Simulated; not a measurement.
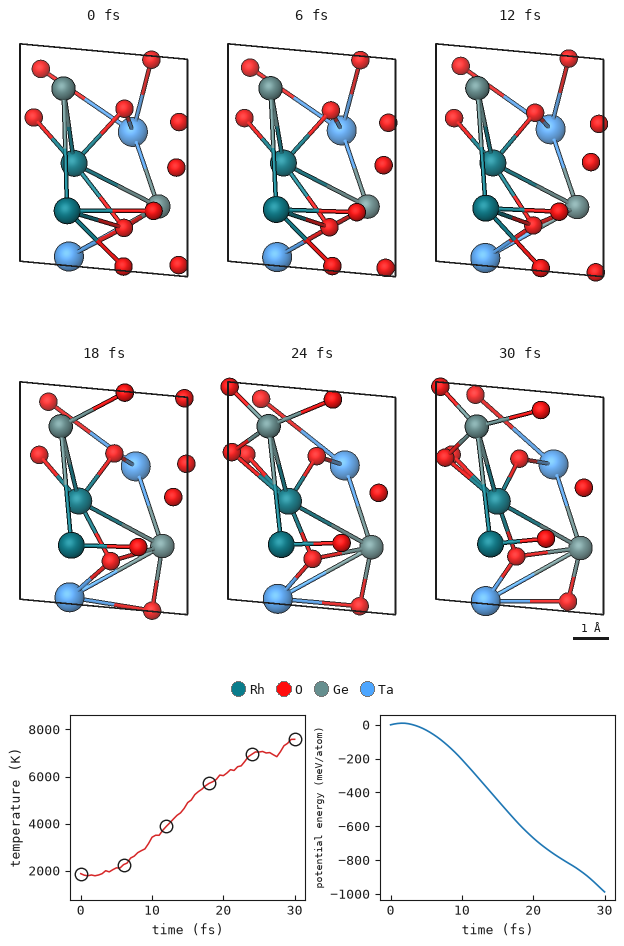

Molecular dynamics of an amorphous cell of composition TaGeRhO5 (16 atoms in the cell), 30 fs long. Frames and the history of the run. The picture is a ball-and-stick view of the simulation cell, seen along the b axis. Atoms that leave the cell re-enter on the other side. Bonds to atoms that aren't drawn are left out.

All numbers below come from an electronic-structure code, DFT, PAW plane waves, PBEsol. Set-up: plane-wave cutoff 420 eV; k-point mesh 3 × 2 × 3; Gaussian smearing 0.1 eV; Langevin thermostat (NVT); set temperature 2000 K; time step 0.5 fs.

Input
```yaml
crystal:
  lattice:
    - [4.810297, 0.635855, -0.083472]
    - [-0.531727, 6.926717, -0.264455]
    - [-0.450266, -0.428715, 6.263768]
  atoms:
    - { symbol: Rh, position: [0.319091, 0.488148, 0.469182] }
    - { symbol: Rh, position: [0.277696, 0.102409, 0.247923] }
    - { symbol: O, position: [0.946948, 0.506407, 0.703912] }
    - { symbol: O, position: [0.614059, 0.164696, 0.015586] }
    - { symbol: Ge, position: [0.822126, 0.671243, 0.3067] }
    - { symbol: Ge, position: [0.256084, 0.278692, 0.808347] }
    - { symbol: O, position: [0.793838, 0.107802, 0.284309] }
    - { symbol: O, position: [0.930227, 0.299076, 0.493453] }
    - { symbol: O, position: [0.620157, 0.649994, 0.741851] }
    - { symbol: O, position: [0.120805, 0.992665, 0.889427] }
    - { symbol: Ta, position: [0.670135, 0.994206, 0.638781] }
    - { symbol: Ta, position: [0.288388, 0.670418, 0.038582] }
    - { symbol: O, position: [0.078467, 0.744487, 0.663057] }
    - { symbol: O, position: [0.780817, 0.798155, 0.978758] }
    - { symbol: O, position: [0.94339, 0.291164, 0.045727] }
    - { symbol: O, position: [0.616775, 0.394685, 0.193515] }
kpoints:
  mp_grid: { grid: [3, 2, 3] }
magnetization:
  spin_polarized: false
scf:
  occupations: { method: gaussian, width: 0.1 }
hamiltonian:
  pseudopotentials: { kind: paw }
  xc: pbesol
basis:
  ecutwfc: 420
md:
  timestep: 0.5
  n_steps: 60
  ensemble: nvt_langevin
  temperature: 2000.0
  initial_velocities: maxwell_boltzmann
  seed: 476293
accuracy: low
```

Run as
```bash
dft run input.yaml --threads 2 --pin off --max-ram 2560MiB --backend cpu --events-out ev --progress --plain --runs-dir out
```

> Describe the run.

Over the second half the temperature averages 6415 K (spread ±756 K). That is above the set 2000 K, because the structure releases potential energy faster than the thermostat removes it. The potential energy still changes at the end, so equilibrium isn't shown. The potential energy in the second half lies on average 735 meV per atom below the first frame. In the second half of the run the atoms are, in the root-mean-square, this far from where they began (common drift taken out): O 0.58 Å, Rh 0.20 Å, Ta 0.15 Å, Ge 0.13 Å. The run lasts only 30 fs, too short to tell vibration from diffusion. The settings are unsound, so the numbers of this run aren't to be trusted.

Limits of the set-up: the program's low-accuracy preset was used; the periodic images lie only 4.9 Å apart, so the values are limited by the cell's size.

The run took 7.9 min on 2 threads of Arm Neoverse V1, with other jobs on the host, peak memory 0.7 GiB.
